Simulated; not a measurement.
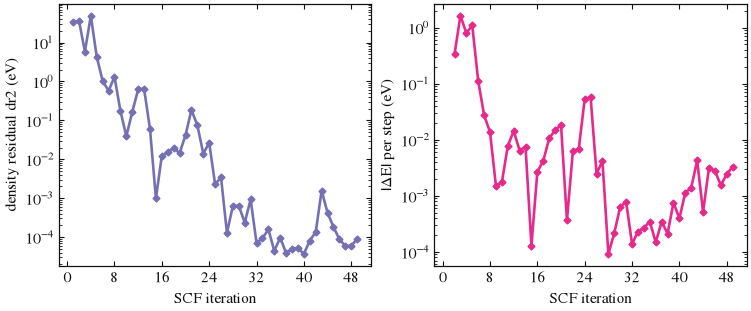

Convergence history. SCF iterations of a calculation: density residual dr2, step-to-step change of the Harris–Foulkes energy. HfCoSi (P1, 6 atoms in the cell); DFT PBE, scalar-relativistic, plane waves, PAW; cutoff 420 eV, 6×4×4 k-mesh, Gaussian smearing of 0.2 eV, collinear spins. dr2 is the charge part; the magnetisation has a residual of its own.

It was still iterating, at step 49, when the time limit ended it. The residual wanders between about 4 × 10⁻⁵ and 1.6 × 10⁻³ over the last 15 steps, with no lasting fall. After iteration 48 the program gave up density mixing and went on by direct minimisation of the free energy. The program keeps the magnetisation out of the quasi-Newton mixer until iteration 11 and then restarts the mixer with it. The residual starts near 30 and ends near 9 × 10⁻⁵ eV.

The PBE cell relaxation behind this (6 atoms in its input) was stopped at its time limit after 9 min of wall time on one thread of Intel Xeon at 2.7 GHz, with a peak memory of 2 GiB. The host was shared, so the time is rough. The program was a development build.
